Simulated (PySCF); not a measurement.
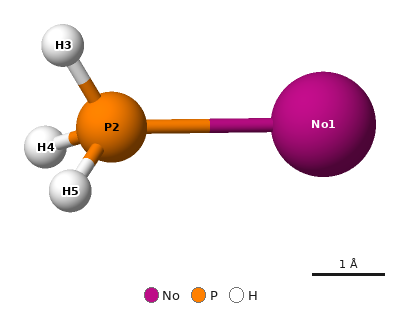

This is the input geometry for a relaxation of NoPH3 (charge +2). A ball-and-stick model, seen at a tilt.

Theory: PySCF 2.14.0, RKS PBE0, No Stuttgart RSC 1997 with ECP60, P def2-SVP, H def2-SVP; non-relativistic Hamiltonian with scalar-relativistic core potentials; density fitting.

Input file:
```
mol = gto.M(atom='''
No    -0.00000    -0.00000    -0.35773
P      0.00000     0.00000     2.66027
H      1.21001    -0.00000     3.40347
H     -0.60500     1.04790     3.40347
H     -0.60501    -1.04789     3.40347''',
    basis={'No': 'Stuttgart RSC 1997', 'P': 'def2-SVP', 'H': 'def2-SVP'},
    ecp={'No': 'Stuttgart RSC 1997'},
    charge=2, spin=0)
mf = dft.RKS(mol, xc='PBE0')
mf.grids.atom_grid = (50, 194)  # f atoms: at least (60, 302), unpruned
mf = mf.density_fit()  # No AutoAux, P def2-universal-JKFIT, H def2-universal-JKFIT
mf.conv_tol = 1e-08; mf.max_cycle = 55
mf.kernel(dm0)
# quasi-Newton relaxation in Cartesian coordinates to a largest gradient under 0.00045 Eh/bohr, steps kept in the point group
```

Launched with:
```bash
OMP_NUM_THREADS=2 python run.py
```

### What does the optimiser find from here?

Over 5 geometry steps the energy falls by 0.131 eV. Largest force component: 0.83 eV/Å at the start, 0.0086 eV/Å at the end. The atom that moves furthest after the best rigid fit is No1 (0.15 Å). By element the largest moves are No 0.15 Å, H 0.10 Å, P 0.06 Å. Among the contacts that change: No1–P2 3.018 → 2.928 Å. Among the angles between lasting bonds that change: H3–P2–H4 95.1° → 103.1°, No1–P2–H3 121.6° → 115.3°. Cost: 25 s on 2 threads of Intel(R) Xeon(R) 6975P-C (Granite Rapids) (shared host), peak memory 0.8 GiB.

The structure at the end:

```xyz
5

No    0.0000    0.0000   -0.2034
P     0.0000    0.0000    2.7247
H     1.2819    0.0000    3.3305
H    -0.6409    1.1101    3.3305
H    -0.6409   -1.1101    3.3305
```

The end point in the same view:

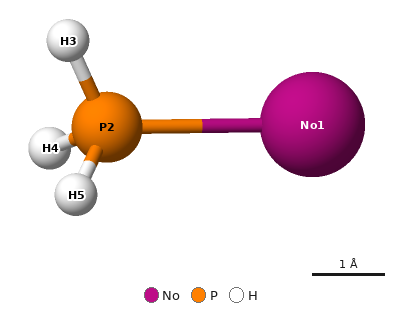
